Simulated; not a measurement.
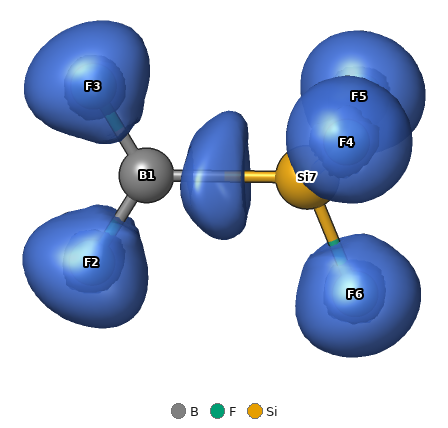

BF₅Si. Isosurface of the electron localisation function at 0.75 (blue), seen at a tilt. Core shells and regions of very low density are left out.

Geometry: PBE0-D4/def2-SVP.

Level of theory: isolated molecule in a Gaussian basis; Kohn-Sham density functional theory, functional PBE0.

```xyz
7

B    -0.7918    0.0515   -1.3649
F    -1.8452   -0.2187   -2.0988
F     0.1589    0.7853   -1.8947
F    -0.5162    0.5824    1.5671
F     0.6956   -1.5317    0.6941
F    -1.8800   -1.5292    0.9500
Si   -0.6216   -0.6327    0.5259
```

**What do the ELF domains correspond to?**

The surface consists of one region between bonded B–Si atoms (shared pairs), two regions on F in which the atom's valence shell and bonds are merged and three regions wrapped around F (its lone pairs, merged into a ring or cap).

Values along some short contacts:
B–F (1.31 Å): the ELF peaks at about 0.85 between the atoms (a shared but strongly polarised pair). Si–F (1.60 Å): the ELF peaks at about 0.85 in the valence shell of F, 0.6 Å from its nucleus, and is about 0.50 at the midpoint.

Run time: the run behind this (7 atoms in its input) took 3.6 s on 2 threads of Intel Xeon Platinum 8488C (Sapphire Rapids). Command: `dft run input.yaml --threads 2 --pin off --max-ram 5220MiB --events-out events.jsonl --progress --plain --runs-dir runs`. The host was shared with other jobs. The program was a development build.
